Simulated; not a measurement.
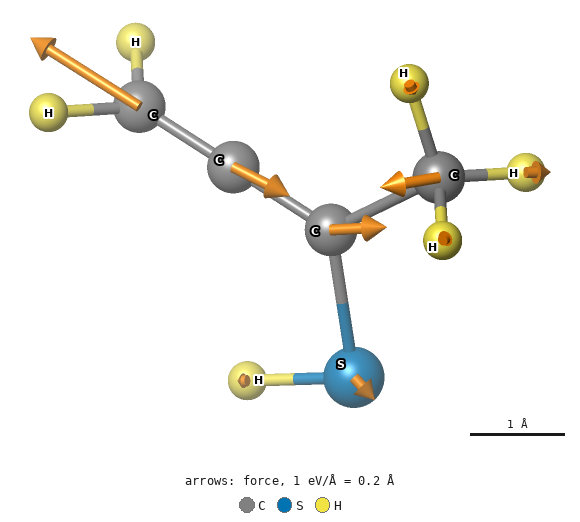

Starting geometry of C₄H₆S (coarse preliminary run) with the computed forces as orange arrows. The picture is a ball-and-stick view, seen from a free direction.

The start comes from a force field.

Theory: RKS PBE-D4/def2-SVP.

Input file:
```yaml
crystal:
  periodic: [false, false, false]
  atoms:
    - {symbol: C, position_ang: [-1.290400, 1.562100, -0.092400]}
    - {symbol: C, position_ang: [-0.567100, 0.563000, -0.141200]}
    - {symbol: C, position_ang: [0.183000, -0.475900, -0.187800]}
    - {symbol: C, position_ang: [1.352600, -0.754500, 0.837100]}
    - {symbol: S, position_ang: [0.001100, -1.606100, -1.500800]}
    - {symbol: H, position_ang: [-2.286200, 1.588500, 0.420600]}
    - {symbol: H, position_ang: [-1.025000, 2.529500, -0.596000]}
    - {symbol: H, position_ang: [2.303500, -0.793700, 0.360400]}
    - {symbol: H, position_ang: [1.320200, 0.028800, 1.654400]}
    - {symbol: H, position_ang: [1.090800, -1.719500, 1.364600]}
    - {symbol: H, position_ang: [-1.017000, -0.979100, -2.098400]}
basis:
  gaussian: {orbitals: def2-SVP}
hamiltonian: {xc: pbe, dispersion: d4}
relax: {f_tol: 0.03, max_steps: 200}
```

Launched with:
```bash
dft run in.yaml --threads 4 --pin off --events-out ev --progress --plain --max-ram 10444MiB
```

Is this structure relaxed? If not, where do the atoms go?

It isn't relaxed: the largest force vector, on C1, is 7.17 eV/Å. The final displacements follow the starting forces only in part (cosine between the two patterns 0.38). The atom that moves furthest after the best rigid fit is H11 (0.16 Å). By element the largest moves are H 0.16 Å, S 0.13 Å, C 0.12 Å. Among the contacts that change: C1–C2 1.234 → 1.318 Å, C3–C4 1.580 → 1.510 Å, C3–S5 1.742 → 1.796 Å, C4–H8 1.064 → 1.111 Å. Bond angles that change, for instance: H8–C4–H10 112.6° → 107.6°, C3–C4–H10 106.4° → 110.7°, H9–C4–H10 104.3° → 108.6°. The energy falls by 12.5 kcal/mol in 5 accepted moves (6 points after the start). Largest force component: 5.8 eV/Å at the start, 0.026 eV/Å at the end. The line search rejected the trial step at point 2 of the run, counted from 0.

Run time: the run behind this (11 atoms in its input) took 7 s (wall time) on 4 threads of Arm Neoverse V2. The host was shared with other jobs. The program was a development build.
